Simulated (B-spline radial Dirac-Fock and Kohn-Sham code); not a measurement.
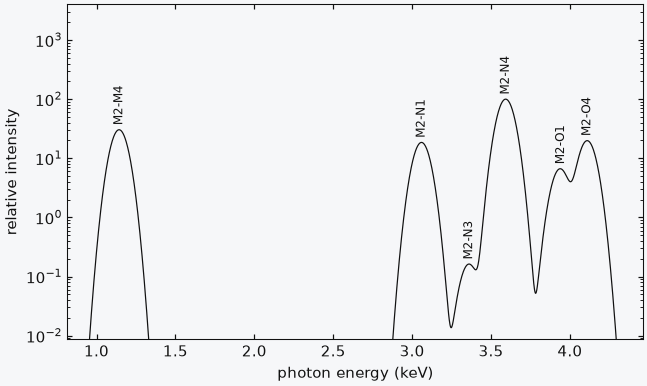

X-ray emission lines that fill an M2 (3p1/2) hole, broadened by a Gaussian of 110 eV full width, as by a silicon detector, on a logarithmic intensity axis. It refers to Rn⁺ in the configuration [Xe] 4f14 5d10 6s1 6p6, which is not the ground configuration. Computed with a radial B-spline solver: independent-particle rates on relativistic LDA orbitals of the hole state (multipoles to L = 3), energies from Dirac–Fock ΔSCF. Widths ruled by Coster–Kronig decay come out up to twice the measured ones in this model.

How far apart are M2-N4 and M2-M4, and what is their intensity ratio?

Answer. 2.45 keV apart, with M2-M4 at 0.30 of the intensity of M2-N4.

What are the natural width, lifetime and fluorescence yield of the M2 hole?

Answer. Width 13.8 eV, lifetime 0.0476 fs, fluorescence yield 0.00598.
